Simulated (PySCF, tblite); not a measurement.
# C3H8O2: protonation, NMR shifts, part 2 of 2

tblite 0.8.0 and PySCF 2.14.0. Atoms count from 0. Earlier steps stand in the parts before.

## (9) Geometry optimisation at PBE0-D3(BJ)/def2-SVP

This step treats C₃H₉O₂+, `C[OH+]CCO`.

What the job is given:

```
{"job": {"xc": "PBE0", "basis": "def2-SVP", "d3": "d3bj", "grid": 1, "kind": "geom"}, "charge": 1, "multiplicity": 1}
C      1.773812    -0.119806     0.686128
O      0.823120     0.627288    -0.106088
C     -0.113401    -0.165798    -0.873500
C     -1.358309    -0.322733     0.029329
O     -1.393444     0.840059     0.843704
H      1.284179    -0.813409     1.368614
H      2.357849     0.604004     1.252172
H      2.434421    -0.660607     0.010014
H     -0.338194     0.417915    -1.770165
H      0.325180    -1.119683    -1.160839
H     -2.263244    -0.458032    -0.559570
H     -1.247740    -1.179202     0.699765
H     -2.069520     1.464410     0.553521
H      0.117417     1.078509     0.533411
```

Log:

```text
step   0  E = -269.38392581  max force = 0.020122
step   1  E = -269.38607386  max force = 0.004557
step   2  E = -269.38626882  max force = 0.003190
step   3  E = -269.38634018  max force = 0.000762
step   4  E = -269.38635761  max force = 0.000183
step   5  E = -269.38636640  max force = 0.000123
optimisation converged
```

Wall time 41 s (1 thread of Arm Neoverse N1, shared host); peak memory 0.5 GiB.

Relaxation path:

```csv
step,energy from step 0 (eV),largest force component (eV/Å)
0,0.0000,1.0347
1,-0.0585,0.2343
2,-0.0638,0.1640
3,-0.0657,0.0392
4,-0.0662,0.0094
5,-0.0664,0.0063
```

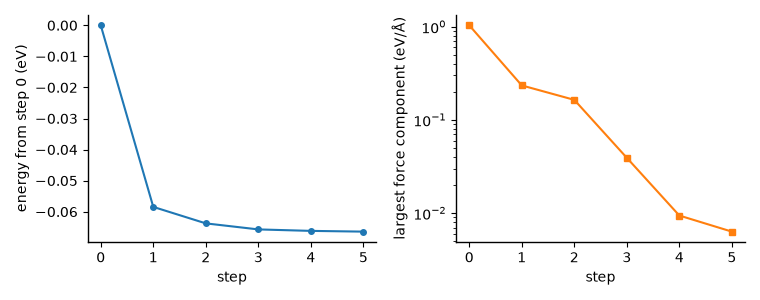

Energy and force, step by step.

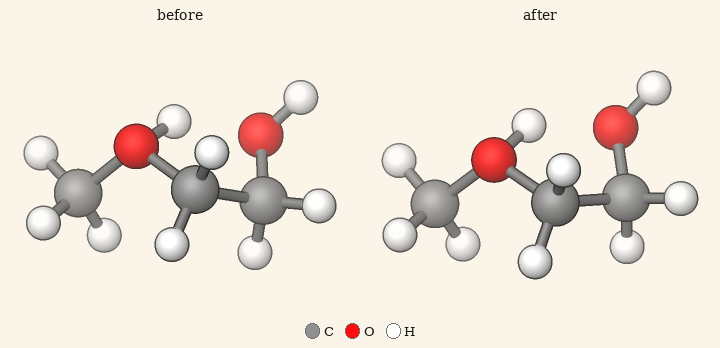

The geometry before (left) and after (right).

Distances of close pairs at the start and the end, largest changes first:

```csv
bond,before (Å),after (Å),change (Å)
O1–C2,1.447,1.464,+0.017
O1–H13,1.054,1.038,-0.016
C2–C3,1.546,1.532,-0.014
C0–O1,1.446,1.456,+0.011
C3–H10,1.088,1.099,+0.011
C0–H5,1.089,1.098,+0.009
C2–H9,1.088,1.097,+0.008
C3–H11,1.093,1.100,+0.007
```

The final coordinates are the input of the step that follows.

| at the end point | value |
| --- | --- |
| point group (found at 0.08 Å tolerance) | C1 |
| rotational constants (GHz, main isotopes) | 8.984, 3.434, 2.942 |

## (10) Harmonic vibrations (C₃H₉O₂+): PBE0-D3(BJ)/def2-SVP

What the job is given:

```
{"job": {"xc": "PBE0", "basis": "def2-SVP", "d3": "d3bj", "grid": 2, "kind": "hessian"}, "charge": 1, "multiplicity": 1}
C      1.803325    -0.211488     0.760666
O      0.842664     0.484939    -0.083665
C     -0.140307    -0.295776    -0.837219
C     -1.422539    -0.189142    -0.006464
O     -1.318281     1.050289     0.680729
H      1.278985    -0.873254     1.463124
H      2.364387     0.566893     1.289345
H      2.467749    -0.771452     0.093936
H     -0.211312     0.199880    -1.814131
H      0.236169    -1.318350    -0.962102
H     -2.312193    -0.248632    -0.648591
H     -1.485981    -0.990000     0.745291
H     -1.963954     1.705232     0.383143
H      0.189473     1.097102     0.441669
```

Log:

```text
coarse grid: 11016 points
cycle   1  E = -269.2875305654  dE =  7.404e-01  |g| = 5.231e-01  |ddm| = 3.416e+00
cycle   2  E = -269.2586061602  dE =  2.892e-02  |g| = 6.584e-01  |ddm| = 8.137e-01
cycle   3  E = -269.3372129609  dE = -7.861e-02  |g| = 7.453e-02  |ddm| = 5.002e-01
cycle   4  E = -269.3382596851  dE = -1.047e-03  |g| = 1.587e-02  |ddm| = 6.406e-02
cycle   5  E = -269.3382900120  dE = -3.033e-05  |g| = 9.352e-03  |ddm| = 1.526e-02
cycle   6  E = -269.3383060454  dE = -1.603e-05  |g| = 1.186e-03  |ddm| = 6.503e-03
cycle   7  E = -269.3383063300  dE = -2.847e-07  |g| = 3.007e-04  |ddm| = 1.216e-03
final grid: 104392 points
cycle   8  E = -269.3863556165  dE = -3.208e-05  |g| = 1.118e-02  |ddm| = 2.700e-02
cycle   9  E = -269.3863353213  dE =  2.030e-05  |g| = 1.542e-02  |ddm| = 1.690e-02
cycle  10  E = -269.3863803827  dE = -4.506e-05  |g| = 1.022e-03  |ddm| = 9.740e-03
cycle  11  E = -269.3863806232  dE = -2.405e-07  |g| = 1.499e-04  |ddm| = 9.793e-04
cycle  12  E = -269.3863806266  dE = -3.344e-09  |g| = 8.233e-05  |ddm| = 1.626e-04
cycle  13  E = -269.3863806277  dE = -1.180e-09  |g| = 2.110e-05  |ddm| = 6.718e-05
cycle  14  E = -269.3863806278  dE = -8.595e-11  |g| = 1.880e-06  |ddm| = 1.695e-05
converged SCF energy = -269.3863806278

mode    cm-1
  1      99.4
  2     142.9
  3     171.7
  4     292.0
  5     361.3
  6     411.1
  7     602.2
  8     801.1
  9     914.0
 10     973.4
 11    1005.5
 12    1043.9
 13    1095.3
 14    1125.0
 15    1175.9
 16    1188.4
 17    1224.6
 18    1304.5
 19    1341.2
 20    1360.1
 21    1406.9
 22    1438.7
 23    1460.4
 24    1466.8
 25    1475.2
 26    1489.5
 27    1510.8
 28    2717.7
 29    3095.4
 30    3107.4
 31    3135.7
 32    3179.8
 33    3218.9
 34    3227.7
 35    3247.2
 36    3857.6
ZPE 332.976  H(298)-E 352.450  G(298)-E 255.266 kJ/mol  S 325.96 J/(mol K)
```

Wall time 6.5 min (1 thread of Arm Neoverse N1, shared host); peak memory 1.6 GiB.

Zero-point energy 332.98 kJ/mol (xTB gave 315.49).

## (11) Single point (C3H9O2+): wB97X-D3(BJ)/def2-TZVP

Geometry: PBE0-D3(BJ)/def2-SVP.

Settings changed since step 10:

```diff
@@ -1,2 +1,2 @@
-{"job": {"xc": "PBE0", "basis": "def2-SVP", "d3": "d3bj", "grid": 2, "kind": "hessian"}, "charge": 1, "multiplicity": 1}
+{"job": {"kind": "sp", "xc": "wB97X", "basis": "def2-TZVP", "d3": "d3bj", "grid": 2}, "charge": 1, "multiplicity": 1}
 C      1.803325    -0.211488     0.760666
```

Log:

```text
coarse grid: 11016 points
cycle   1  E = -270.0135080255  dE =  9.698e-01  |g| = 6.143e-01  |ddm| = 2.379e+00
cycle   2  E = -270.0427111188  dE = -2.920e-02  |g| = 5.474e-01  |ddm| = 6.293e-01
cycle   3  E = -270.0917829384  dE = -4.907e-02  |g| = 7.224e-02  |ddm| = 2.690e-01
cycle   4  E = -270.0926822478  dE = -8.993e-04  |g| = 2.365e-02  |ddm| = 6.018e-02
cycle   5  E = -270.0928008019  dE = -1.186e-04  |g| = 5.415e-03  |ddm| = 2.350e-02
cycle   6  E = -270.0928069861  dE = -6.184e-06  |g| = 2.110e-03  |ddm| = 6.227e-03
final grid: 104392 points
cycle   7  E = -270.0868190200  dE = -6.755e-05  |g| = 5.732e-03  |ddm| = 2.806e-02
cycle   8  E = -270.0868199095  dE = -8.895e-07  |g| = 5.385e-03  |ddm| = 4.984e-03
cycle   9  E = -270.0868244599  dE = -4.550e-06  |g| = 4.913e-04  |ddm| = 2.342e-03
cycle  10  E = -270.0868245058  dE = -4.594e-08  |g| = 1.863e-04  |ddm| = 4.634e-04
cycle  11  E = -270.0868245144  dE = -8.588e-09  |g| = 2.736e-05  |ddm| = 1.463e-04
converged SCF energy = -270.0868245144
```

Run time: 20 s. Hardware: 1 thread of Arm Neoverse N1, shared host; peak memory 0.68 GiB.

## (12) Protonation: wB97X-D3(BJ)/def2-TZVP

This step combines the energies above: geometries from PBE0-D3(BJ)/def2-SVP, zero-point and thermal terms from PBE0-D3(BJ)/def2-SVP.

What the job is given:

```
{"job": {"kind": "pa", "geom": {"xc": "PBE0", "basis": "def2-SVP", "d3": "d3bj", "grid": 1}, "hess": 1, "level": {"xc": "wB97X", "basis": "def2-TZVP", "d3": "d3bj"}}, "charge": 0, "multiplicity": 1}
C      1.880148     0.124069     0.476548
O      0.494802     0.122921     0.625148
C     -0.199062    -0.419009    -0.465608
C     -1.668906    -0.178308    -0.206653
O     -1.927800     1.183172    -0.034217
H      2.284810    -0.901619     0.369373
H      2.317906     0.577667     1.376785
H      2.201386     0.710544    -0.406792
H      0.104988     0.088798    -1.404001
H      0.013896    -1.501769    -0.581188
H     -2.260358    -0.537673    -1.063678
H     -1.974012    -0.774021     0.678511
H     -1.258002     1.491738     0.590015
```

Output (the driver's rows laid out field by field):

```text
protonation site by site, wB97X-D3(BJ)/def2-TZVP // PBE0-D3(BJ)/def2-SVP

row 1
  formula                 C3H9O2
  charge                  1
  multiplicity            1
  smiles                  C[OH+]CCO
  kept                    yes
  pieces                  1
  point_group             C1
  atom                    1
  element                 O
  electronic              859.32
  enthalpy                832.73
  free_energy             801.6
  share_gas               1.0
```

Run time: 13 min. Hardware: 1 thread of Arm Neoverse N1, shared host; peak memory 0.68 GiB.

Energy given off on adding a proton (kJ/mol, gas phase, 298 K for the thermal columns):

```csv
site,product,electronic,enthalpy,free energy
O1,C[OH+]CCO,859.3,832.7,801.6
```

## (13) NMR shifts: GIAO PBE0/pcSseg-1

Settings changed since step 12:

```diff
@@ -1,2 +1,2 @@
-{"job": {"kind": "pa", "geom": {"xc": "PBE0", "basis": "def2-SVP", "d3": "d3bj", "grid": 1}, "hess": 1, "level": {"xc": "wB97X", "basis": "def2-TZVP", "d3": "d3bj"}}, "charge": 0, "multiplicity": 1}
+{"job": {"kind": "nmr", "xc": "PBE0", "basis": "pcSseg-1", "pop": false}, "charge": 0, "multiplicity": 1}
 C      1.880148     0.124069     0.476548
```

With the program's defaults for keys left out, this is: GIAO PBE0/pcSseg-1 NMR shielding, non-relativistic, gas phase.

Log:

```text
coarse grid: 10392 points
cycle   1  E = -269.0735810343  dE =  5.355e-01  |g| = 7.354e-01  |ddm| = 2.902e+00
cycle   2  E = -268.9763302427  dE =  9.725e-02  |g| = 1.050e+00  |ddm| = 1.322e+00
cycle   3  E = -269.1701374406  dE = -1.938e-01  |g| = 6.451e-02  |ddm| = 8.494e-01
cycle   4  E = -269.1707983605  dE = -6.609e-04  |g| = 2.736e-02  |ddm| = 5.200e-02
cycle   5  E = -269.1709414334  dE = -1.431e-04  |g| = 8.370e-03  |ddm| = 2.183e-02
cycle   6  E = -269.1709519697  dE = -1.054e-05  |g| = 2.496e-03  |ddm| = 6.289e-03
cycle   7  E = -269.1709531982  dE = -1.229e-06  |g| = 3.526e-04  |ddm| = 2.088e-03
final grid: 99016 points
cycle   8  E = -269.2215581543  dE = -2.136e-05  |g| = 1.155e-02  |ddm| = 1.794e-02
cycle   9  E = -269.2215367006  dE =  2.145e-05  |g| = 1.608e-02  |ddm| = 1.489e-02
cycle  10  E = -269.2215824452  dE = -4.574e-05  |g| = 1.077e-03  |ddm| = 9.047e-03
cycle  11  E = -269.2215827028  dE = -2.576e-07  |g| = 1.029e-04  |ddm| = 9.706e-04
cycle  12  E = -269.2215827043  dE = -1.520e-09  |g| = 6.847e-05  |ddm| = 1.227e-04
cycle  13  E = -269.2215827050  dE = -7.614e-10  |g| = 1.446e-05  |ddm| = 4.995e-05
converged SCF energy = -269.2215827050

GIAO shielding tensors (ppm)
atom      isotropic    diamagn.    paramagn.     s11        s22        s33       span
  0 C      124.811     243.487    -118.676     93.512     98.566    182.354     88.841
  1 O      320.009     398.581     -78.572    292.555    309.092    358.380     65.826
  2 C      108.884     247.715    -138.831     85.406     94.716    146.528     61.122
  3 C      121.471     243.795    -122.324    102.428    109.113    152.871     50.443
  4 O      310.504     390.088     -79.584    282.784    318.182    330.546     47.762
  5 H       28.069      28.740      -0.672     24.420     25.604     34.182      9.762
  6 H       27.525      28.328      -0.803     23.641     25.160     33.773     10.132
  7 H       28.137      29.097      -0.960     24.418     25.954     34.040      9.622
  8 H       28.131      31.221      -3.090     24.601     26.763     33.028      8.427
  9 H       28.153      31.003      -2.850     24.946     26.949     32.564      7.618
 10 H       27.911      28.149      -0.238     24.033     26.886     32.815      8.782
 11 H       27.418      29.126      -1.708     22.932     26.411     32.911      9.979
 12 H       29.917      33.309      -3.392     19.004     29.995     40.751     21.747
```

Run time: 16 s. Hardware: 1 thread of Arm Neoverse N1, shared host; peak memory 0.6 GiB.

The references, computed at this level on geometries of the same kind, shield at (ppm): ¹H TMS 31.27, ¹³C TMS 184.4, ¹⁷O H2O 334.6. Their shielding less the atom's gives the shift. The references are single molecules in the gas phase, so shifts against H2O, NH3, PH3, H3PO4 or CFCl3 are not on the usual liquid scales and can be off by tens of ppm. Atoms listed in one row are averaged.

| atoms | environment | σ (ppm) | δ (ppm) | δ scaled to CDCl3 |
| --- | --- | --- | --- | --- |
| C2 | sp3 CH2 bonded to O | 108.9 | 75.5 | 72.8 |
| C3 | sp3 CH2 bonded to O | 121.5 | 62.9 | 60.6 |
| C0 | methyl carbon bonded to O | 124.8 | 59.6 | 57.4 |
| H10, H11 | hydrogen on an sp3 CH2 bonded to O | 27.66 | 3.60 | 3.63 |
| H5, H6, H7 | hydrogen on a methyl carbon bonded to O | 27.91 | 3.36 | 3.40 |
| H8, H9 | hydrogen on an sp3 CH2 bonded to O | 28.14 | 3.12 | 3.18 |
| H12 | hydrogen on an alcohol oxygen | 29.92 | 1.35 | – |
| O4 | alcohol oxygen | 310.5 | 24.1 | – |
| O1 | ether oxygen | 320.0 | 14.6 | – |

The scaled column applies a straight-line fit of computed shieldings to shifts measured in CDCl3 (root-mean-square error 0.21 ppm for H, 2.0 ppm for C).

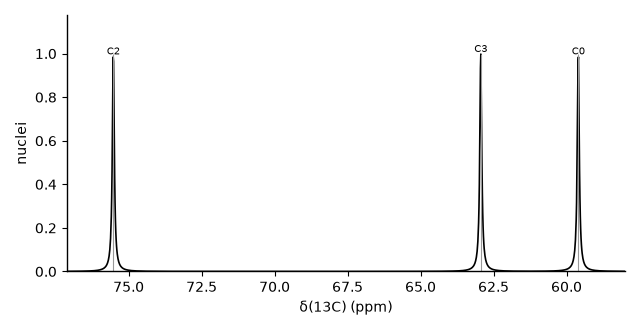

¹³C lines at the computed shifts, without couplings. Lines are broadened to a width of 0.08 ppm (Lorentzian).

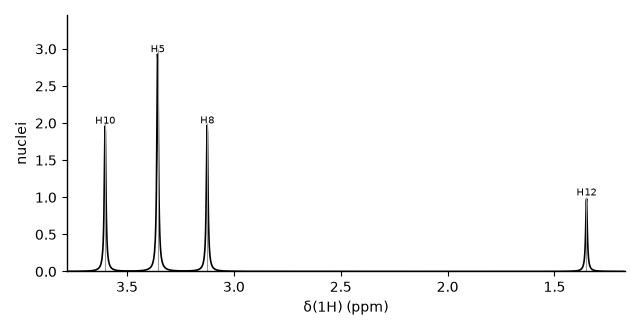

¹H lines at the computed shifts, without couplings. Lines are broadened to a width of 0.01 ppm (Lorentzian).

## (14) NMR shifts (C₃H₉O₂+): GIAO PBE0/pcSseg-1

What the job is given:

```
{"job": {"kind": "nmr", "xc": "PBE0", "basis": "pcSseg-1", "pop": false}, "charge": 1, "multiplicity": 1}
C      1.803325    -0.211488     0.760666
O      0.842664     0.484939    -0.083665
C     -0.140307    -0.295776    -0.837219
C     -1.422539    -0.189142    -0.006464
O     -1.318281     1.050289     0.680729
H      1.278985    -0.873254     1.463124
H      2.364387     0.566893     1.289345
H      2.467749    -0.771452     0.093936
H     -0.211312     0.199880    -1.814131
H      0.236169    -1.318350    -0.962102
H     -2.312193    -0.248632    -0.648591
H     -1.485981    -0.990000     0.745291
H     -1.963954     1.705232     0.383143
H      0.189473     1.097102     0.441669
```

Level: GIAO PBE0/pcSseg-1 NMR shielding, non-relativistic, gas phase.

Log:

```text
coarse grid: 11016 points
cycle   1  E = -269.4447487445  dE =  7.751e-01  |g| = 5.411e-01  |ddm| = 2.944e+00
cycle   2  E = -269.4145489486  dE =  3.020e-02  |g| = 6.857e-01  |ddm| = 6.637e-01
cycle   3  E = -269.4938068795  dE = -7.926e-02  |g| = 8.210e-02  |ddm| = 4.243e-01
cycle   4  E = -269.4950039618  dE = -1.197e-03  |g| = 1.641e-02  |ddm| = 5.571e-02
cycle   5  E = -269.4950313865  dE = -2.742e-05  |g| = 1.020e-02  |ddm| = 1.226e-02
cycle   6  E = -269.4950491194  dE = -1.773e-05  |g| = 1.137e-03  |ddm| = 5.582e-03
cycle   7  E = -269.4950493595  dE = -2.401e-07  |g| = 3.216e-04  |ddm| = 9.424e-04
final grid: 104392 points
cycle   8  E = -269.5442691742  dE = -3.242e-05  |g| = 1.240e-02  |ddm| = 2.141e-02
cycle   9  E = -269.5442443306  dE =  2.484e-05  |g| = 1.732e-02  |ddm| = 1.424e-02
cycle  10  E = -269.5442968671  dE = -5.254e-05  |g| = 1.145e-03  |ddm| = 8.442e-03
cycle  11  E = -269.5442971526  dE = -2.855e-07  |g| = 1.575e-04  |ddm| = 8.527e-04
cycle  12  E = -269.5442971563  dE = -3.629e-09  |g| = 9.081e-05  |ddm| = 1.464e-04
cycle  13  E = -269.5442971576  dE = -1.333e-09  |g| = 2.310e-05  |ddm| = 5.802e-05
cycle  14  E = -269.5442971577  dE = -9.152e-11  |g| = 2.368e-06  |ddm| = 1.527e-05
converged SCF energy = -269.5442971577

GIAO shielding tensors (ppm)
atom      isotropic    diamagn.    paramagn.     s11        s22        s33       span
  0 C      118.005     246.550    -128.545     78.370     90.441    185.204    106.834
  1 O      312.853     396.709     -83.856    269.463    314.833    354.263     84.800
  2 C      108.689     249.737    -141.048     77.285     84.931    163.851     86.566
  3 C      128.939     244.976    -116.038    104.317    112.682    169.817     65.500
  4 O      323.205     393.548     -70.343    282.343    308.880    378.392     96.049
  5 H       27.105      28.785      -1.681     23.044     24.994     33.277     10.234
  6 H       26.661      26.525       0.136     22.913     23.893     33.177     10.264
  7 H       26.852      27.183      -0.331     23.304     24.304     32.948      9.644
  8 H       26.694      29.055      -2.362     21.917     25.001     33.163     11.246
  9 H       27.153      29.986      -2.834     23.960     26.106     31.392      7.432
 10 H       26.954      27.791      -0.837     23.121     25.050     32.692      9.571
 11 H       26.949      28.283      -1.334     22.290     25.510     33.047     10.758
 12 H       28.691      30.278      -1.588     19.362     22.616     44.094     24.732
 13 H       19.209      28.076      -8.867      5.005     13.474     39.147     34.142
```

It took 17 s on 1 thread of Arm Neoverse N1, shared host; peak memory 0.64 GiB.

Shifts follow as δ = σ(reference) − σ, with reference shieldings (ppm) from runs at the same level and on the same kind of geometry: ¹H TMS 31.27, ¹³C TMS 184.4, ¹⁷O H2O 334.6. The references are single molecules in the gas phase, so shifts against H2O, NH3, PH3, H3PO4 or CFCl3 are not on the usual liquid scales and can be off by tens of ppm. Atoms listed in one row are averaged.

```
     atoms                          environment  σ (ppm)  δ (ppm)
        C2           carbon bonded to C, O, 2 H    108.7     75.7
        C0              carbon bonded to O, 3 H    118.0     66.4
        C3           carbon bonded to C, O, 2 H    128.9     55.5
       H13  hydrogen on an oxygen bonded to 2 C    19.21    12.06
H5, H6, H7     hydrogen on a carbon bonded to O    26.87     4.39
    H8, H9  hydrogen on a carbon bonded to C, O    26.92     4.34
  H10, H11  hydrogen on a carbon bonded to C, O    26.95     4.32
       H12    hydrogen on an oxygen bonded to C    28.69     2.58
        O1              oxygen bonded to 2 C, H    312.9     21.7
        O4                oxygen bonded to C, H    323.2     11.4
```

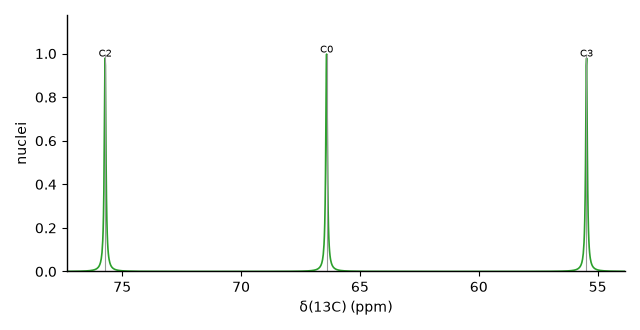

¹³C lines at the computed shifts, without couplings. Lines are broadened to a width of 0.08 ppm (Lorentzian).

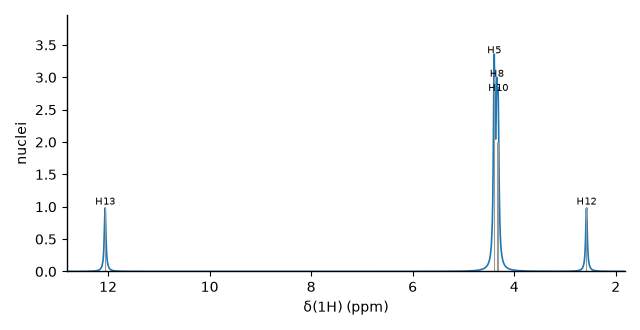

¹H lines at the computed shifts, without couplings. Lines are broadened to a width of 0.04 ppm (Lorentzian).

## (15) Spectra of the species

What the job is given:

```
{"job": {"kind": "pa", "geom": {"xc": "PBE0", "basis": "def2-SVP", "d3": "d3bj", "grid": 1}, "hess": 1, "level": {"xc": "wB97X", "basis": "def2-TZVP", "d3": "d3bj"}, "spectra": true}, "charge": 0, "multiplicity": 1}
C      1.880148     0.124069     0.476548
O      0.494802     0.122921     0.625148
C     -0.199062    -0.419009    -0.465608
C     -1.668906    -0.178308    -0.206653
O     -1.927800     1.183172    -0.034217
H      2.284810    -0.901619     0.369373
H      2.317906     0.577667     1.376785
H      2.201386     0.710544    -0.406792
H      0.104988     0.088798    -1.404001
H      0.013896    -1.501769    -0.581188
H     -2.260358    -0.537673    -1.063678
H     -1.974012    -0.774021     0.678511
H     -1.258002     1.491738     0.590015
```

Log:

```text
nmr COCCO +0: GIAO PBE0/pcSseg-1 NMR shielding, non-relativistic, gas phase
nmr C[OH+]CCO +1: GIAO PBE0/pcSseg-1 NMR shielding, non-relativistic, gas phase
```

Run time: 33 s. Hardware: 1 thread of Arm Neoverse N1, shared host; peak memory 0.64 GiB.

This step only lists the spectra that were run on the species above.

## (16) What came out

This closing draws on all 2 parts.

```
                                                              quantity                       value
                             strongest single infrared mode (GFN2-xTB)        434 cm⁻¹, 183 km/mol
                                          zero-point energy (GFN2-xTB)               68.8 kcal/mol
                                                           point group                          C1
                                  rotational constants (main isotopes)       12.82, 2.85, 2.54 GHz
                    proton affinity (−ΔH), O1 (wB97X-D3(BJ)/def2-TZVP)                832.7 kJ/mol
                                ¹³C shifts against TMS (PBE0/pcSseg-1)        75.5, 62.9, 59.6 ppm
¹H shifts against TMS (PBE0/pcSseg-1, means over atoms taken as alike)  3.60, 3.36, 3.12, 1.35 ppm
                                ¹⁷O shifts against H2O (PBE0/pcSseg-1)              24.1, 14.6 ppm
```

**Reading.** No mode is imaginary among the 33: a minimum at this level. The strongest single mode, at 434 cm⁻¹, moves mainly H12. Unscaled tight-binding wavenumbers are off by several per cent, some by more. Its intensities can rank the bands wrongly. Relaxing lowered the energy by 0.034 eV in 5 steps; the close pair that moved most is C2–C3, from 1.528 to 1.512 Å (PBE0/def2-SVP). The proton affinity (−ΔH) at O1 is 832.7 kJ/mol at wB97X-D3(BJ)/def2-TZVP; zero-point and thermal terms move it by -26.6 kJ/mol from the electronic value. At PBE0/pcSseg-1: The largest span, 89 ppm, is at C0, where the paramagnetic term is -119 ppm.
